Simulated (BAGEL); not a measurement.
# GeH2SO (SMILES [OH][Ge][SH]) at HF/def2-SVPD (density fitting with qzvpp-jkfit)

Aim: the vertical ionisation energy of GeH2SO at HF/def2-SVPD (density fitting with qzvpp-jkfit), from 2 runs. 

The calculation is run with BAGEL 1.2.2.

2 further runs of the same task are left out: 2 set aside as unsound or not needed.

### 1 The molecule

GeH2SO has 5 atoms, charge 0, and is taken as a singlet. As SMILES, `[OH][Ge][SH]`. The shape is that of a PBE0-D4/def2-TZVP optimisation. This is one conformer, not always the lowest.

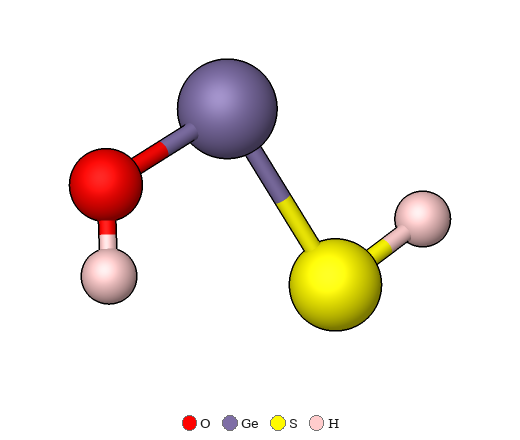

Viewed from a chosen angle; oxygen red, germanium purple, sulfur yellow, hydrogen pink.

### 2 The energy at HF/def2-SVPD (density fitting with qzvpp-jkfit)

The input, job.json:

```json
{ "bagel" : [

{
  "title" : "molecule",
  "basis" : "def2-svpd.json",
  "df_basis" : "qzvpp-jkfit",
  "angstrom" : true,
  "geometry" : [
    { "atom" : "O", "xyz" : [      -1.346000,      -1.001300,       0.399800 ] },
    { "atom" : "Ge", "xyz" : [      -0.897400,       0.628900,      -0.164200 ] },
    { "atom" : "S", "xyz" : [       1.343300,       0.336500,      -0.206300 ] },
    { "atom" : "H", "xyz" : [      -0.632500,      -1.625200,       0.561400 ] },
    { "atom" : "H", "xyz" : [       1.582700,       1.587400,      -0.632100 ] }
  ]
},

{
  "title" : "hf"
},

{
  "title" : "print",
  "file" : "orbitals.molden",
  "orbitals" : true
}

]}
```

The basis set def2-SVPD is read from a file made from the Basis Set Exchange's data (not shown).

The run is started by

```
$ BAGEL_NUM_THREADS=1 BAGEL job.json > job.out
```

Standard output:

```text
* using 1 threads per process

  ===============================================================
  ===============================================================

  *** Geometry ***

  { "atom" : "O", "xyz" : [     -2.543571,     -1.892183,      0.755513 ] },
  { "atom" : "Ge", "xyz" : [     -1.695840,      1.188449,     -0.310293 ] },
  { "atom" : "S", "xyz" : [      2.538469,      0.635893,     -0.389850 ] },
  { "atom" : "H", "xyz" : [     -1.195252,     -3.071183,      1.060892 ] },
  { "atom" : "H", "xyz" : [      2.990870,      2.999751,     -1.194496 ] },

  Number of auxiliary basis functions:      507

  Since a DF basis is specified, we compute 2- and 3-index integrals:
    o Being stored without compression. Storage requirement is 0.044 GB

  Number of basis functions:      104
  Number of electrons      :       58

    * METHOD: MOLECULE                             0.98

  *** RHF ***

  === Nuclear Repulsion ===
   246.1847235180

      * DIIS with orbital gradients will be used.

  === RHF iteration (def2-svpd.json) ===
      0      -2548.27270713          0.02058898           0.64
      1      -2548.37835237          0.01920778           0.31
      2      -2548.53561056          0.00167645           0.36
      3      -2548.53840155          0.00058960           0.31
      4      -2548.53886245          0.00019713           0.37
      5      -2548.53891563          0.00006748           0.32
      6      -2548.53892196          0.00002941           0.42
      7      -2548.53892301          0.00001030           0.29
      8      -2548.53892312          0.00000575           0.31
      9      -2548.53892314          0.00000161           0.31
     10      -2548.53892315          0.00000069           0.28
     11      -2548.53892315          0.00000029           0.37
     12      -2548.53892315          0.00000012           0.46
     13      -2548.53892315          0.00000005           0.62
     14      -2548.53892315          0.00000003           0.53
     15      -2548.53892315          0.00000001           0.67
     16      -2548.53892315          0.00000000           0.47
    * SCF iteration converged.

    * Permanent dipole moment:
           (   -0.164823,    -0.359007,     0.127943) a.u.

    * METHOD: HF                                   8.31

    * METHOD: PRINT                                0.07

  ===============================================================
```

Wall time 10 s (1 thread of Intel Xeon at 2.50GHz (Skylake/Cascade Lake), shared host).

### 3 The doublet cation at the same level

The input, input.json:

```json
{ "bagel" : [

{
  "title" : "molecule",
  "basis" : "def2-svpd.json",
  "df_basis" : "qzvpp-jkfit",
  "angstrom" : "true",
  "geometry" : [
    { "atom" : "O", "xyz" : [      -1.346000,      -1.001300,       0.399800 ] },
    { "atom" : "Ge", "xyz" : [      -0.897400,       0.628900,      -0.164200 ] },
    { "atom" : "S", "xyz" : [       1.343300,       0.336500,      -0.206300 ] },
    { "atom" : "H", "xyz" : [      -0.632500,      -1.625200,       0.561400 ] },
    { "atom" : "H", "xyz" : [       1.582700,       1.587400,      -0.632100 ] }
  ]
},

{
  "title" : "uhf",
  "charge" : 1,
  "nopen" : 1
},

{
  "title" : "print",
  "file" : "orbitals.molden",
  "orbitals" : "true"
}

]}
```

The basis set def2-SVPD is read from a file made from the Basis Set Exchange's data (not shown).

The run is started by

```
$ BAGEL_NUM_THREADS=1 BAGEL input.json > input.out
```

Standard output:

```text
* using 1 threads per process

  ===============================================================
  ===============================================================

  *** Geometry ***

  { "atom" : "O", "xyz" : [     -2.543571,     -1.892183,      0.755513 ] },
  { "atom" : "Ge", "xyz" : [     -1.695840,      1.188449,     -0.310293 ] },
  { "atom" : "S", "xyz" : [      2.538469,      0.635893,     -0.389850 ] },
  { "atom" : "H", "xyz" : [     -1.195252,     -3.071183,      1.060892 ] },
  { "atom" : "H", "xyz" : [      2.990870,      2.999751,     -1.194496 ] },

  Number of auxiliary basis functions:      507

  Since a DF basis is specified, we compute 2- and 3-index integrals:
    o Being stored without compression. Storage requirement is 0.044 GB

  Number of basis functions:      104
  Number of electrons      :       58

    * METHOD: MOLECULE                             1.84

  *** Open-shell HF ***

  === Nuclear Repulsion ===
   246.1847235180

      * DIIS with orbital gradients will be used.

  === UHF iteration (def2-svpd.json) ===
      0      -2547.92520711          0.04120862           0.71
      1      -2548.02861546          0.04055332           0.75
      2      -2548.10621570          0.02947412           1.01
      3      -2548.21409595          0.00159454           0.79
      4      -2548.21542762          0.00066129           0.63
      5      -2548.21574334          0.00022233           0.83
      6      -2548.21584313          0.00013007           0.80
      7      -2548.21587711          0.00008459           0.79
      8      -2548.21589667          0.00006416           0.81
      9      -2548.21590964          0.00004215           0.75
     10      -2548.21591475          0.00002440           0.72
     11      -2548.21591613          0.00000724           0.82
     12      -2548.21591622          0.00000358           0.93
     13      -2548.21591624          0.00000145           0.81
     14      -2548.21591625          0.00000078           0.85
     15      -2548.21591625          0.00000036           0.74
     16      -2548.21591625          0.00000021           0.78
     17      -2548.21591625          0.00000012           0.63
     18      -2548.21591625          0.00000006           0.66
     19      -2548.21591625          0.00000004           0.88
     20      -2548.21591625          0.00000003           1.21
     21      -2548.21591625          0.00000003           0.95
     22      -2548.21591625          0.00000002           0.81
     23      -2548.21591625          0.00000002           0.74
     24      -2548.21591625          0.00000001           0.72
     25      -2548.21591625          0.00000001           0.85
     26      -2548.21591625          0.00000001           1.12
    * SCF iteration converged.

    * S^2 (UHF) is 0.8028

    * Permanent dipole moment:
           (   -0.413416,    -0.910951,     0.324771) a.u.

    * METHOD: UHF                                 24.09

    * METHOD: PRINT                                0.04

  ===============================================================
```

Run time: 27 s. Hardware: 1 thread of Intel Xeon at 2.50GHz (Skylake/Cascade Lake), shared host.

### 4 Summary of results

At HF/def2-SVPD (density fitting with qzvpp-jkfit):

| quantity | value |
| --- | --- |
| singlet GeH2SO: total energy | -2548.53892 Eh |
| singlet GeH2SO: dipole moment | 1.06 D |
| singlet GeH2SO: HOMO energy | -9.74 eV |
| singlet GeH2SO: LUMO energy | 0.89 eV |
| singlet GeH2SO: HOMO–LUMO gap | 10.63 eV |
| doublet cation: total energy | -2548.21592 Eh |
| doublet cation: ⟨S²⟩ | 0.803 |
| vertical ionisation energy (to the doublet cation) | 8.789 eV |

**Reading.** Removing an electron at fixed nuclei costs 8.79 eV (848 kJ/mol). −ε(HOMO) before ionisation, 9.74 eV, is 0.95 eV above this ionisation energy.
